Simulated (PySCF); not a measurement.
# C$_{3}$H$_{11}$N$_{2}$PSi$_{2}$: what the fields show

```csv
atom,x (Å),y (Å),z (Å)
C,3.4995,1.2061,-0.5550
C,2.2399,0.5134,-0.3966
C,1.1925,-0.0737,-0.2829
Si,-0.4582,-0.8691,0.0192
N,-0.3037,-2.4668,-0.6366
P,-0.7096,-1.2847,2.2404
Si,-2.1830,0.4521,-0.8023
N,-2.6501,1.4881,0.4915
H,3.8819,1.5095,0.4198
H,4.2288,0.5521,-1.0327
H,3.3594,2.0931,-1.1728
H,-0.8217,-3.2206,-0.2158
H,-0.2586,-2.5897,-1.6342
H,0.6093,-1.6375,2.4384
H,-0.4661,0.0277,2.5974
H,-1.7825,1.3622,-1.8792
H,-3.2911,-0.3530,-1.3651
H,-2.7485,1.1016,1.4173
H,-3.3480,2.1985,0.3417
```

Geometry: GFN2-xTB.

Theory: PBE0/pcSseg-1, SCF density, gas phase, non-relativistic (PySCF).

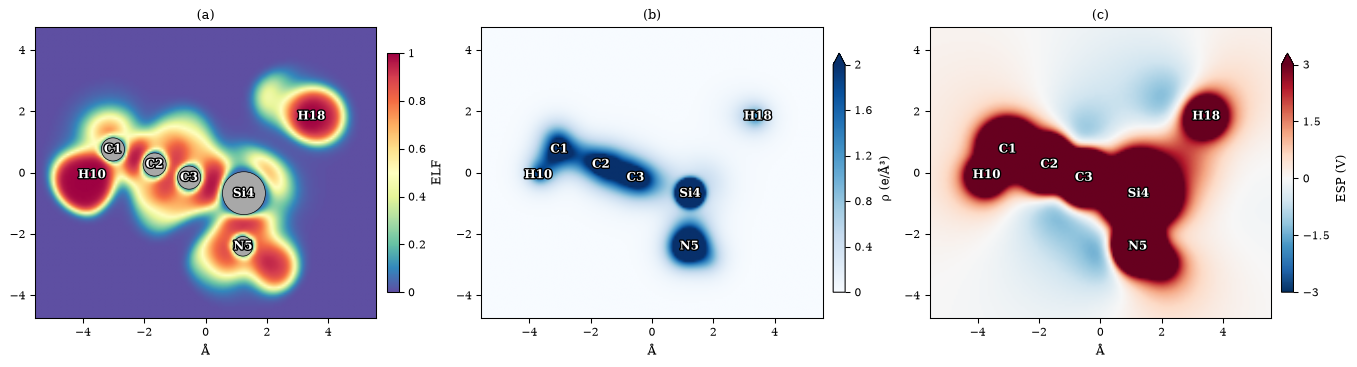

Figure 1. (a) ELF; (b) total electron density; (c) molecular electrostatic potential on the plane of atoms C3, Si4 and N5. Grey discs cover the atomic cores in the ELF map.

> What do the fields say about this system?

The section cuts through C, Si, N and H sites. C–C (1.21 Å): the density is about 2.7 e/Å³ at the midpoint; the ELF peaks at about 0.85 between the atoms (a multiple bond). Si–N (1.73 Å): the density is about 1.1 e/Å³ at the midpoint; the ELF peaks at about 0.90 between the atoms: a polar covalent bond. C–Si (1.86 Å): ρ is about 0.91 e/Å³ halfway; the ELF peaks at about 0.95 between the atoms, as expected for a covalent bond. C–H (1.09 Å): the density is about 2 e/Å³ at the midpoint; the ELF climbs to about 1 towards the hydrogen, as it does in any bond to H: a covalent bond by its length. In this plane, outside the dense part of the molecule, the potential is most negative (−1.4 V) near N5.

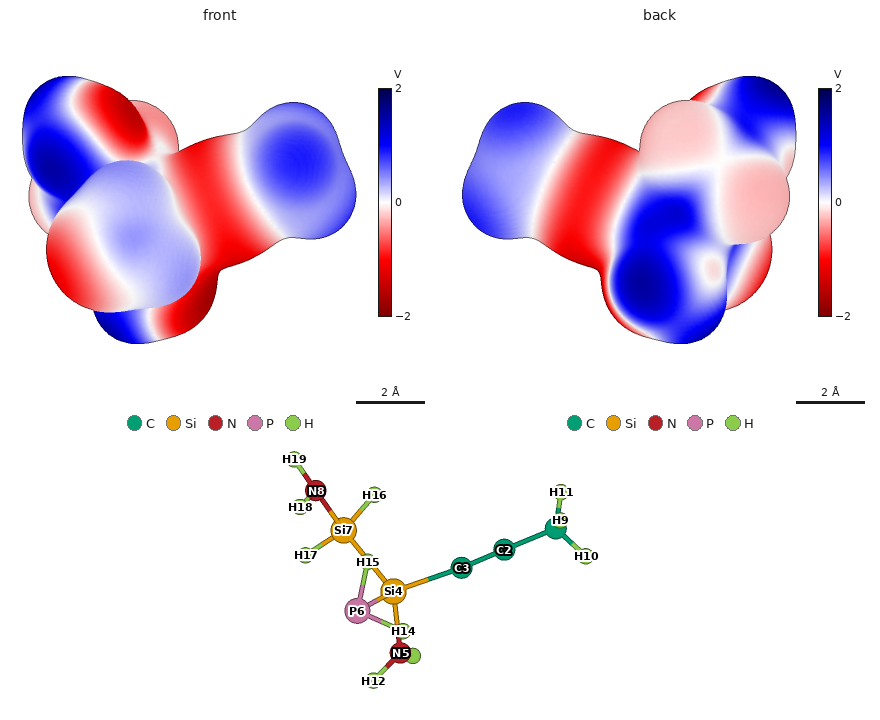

Figure 2. The electrostatic potential painted on the density surface at 0.002 e/bohr³, seen from the front and from behind; red is negative and blue positive. The bare structure is drawn below in the same view.

> Where is the surface potential most negative and most positive?

The most negative region (about −1.6 V, or −37 kcal/mol for a unit charge) lies over N5, the most positive (about +1.5 V, or +35 kcal/mol for a unit charge) over H12, H13, H18 and H19. N5 is a likely acceptor of a hydrogen bond.

The PBE0/pcSseg-1 NMR shielding run behind this (19 atoms in its input) took 1.7 min of wall time on one thread of Arm Neoverse N1, with a peak memory of 1 GiB. The host was shared, so the time is rough.
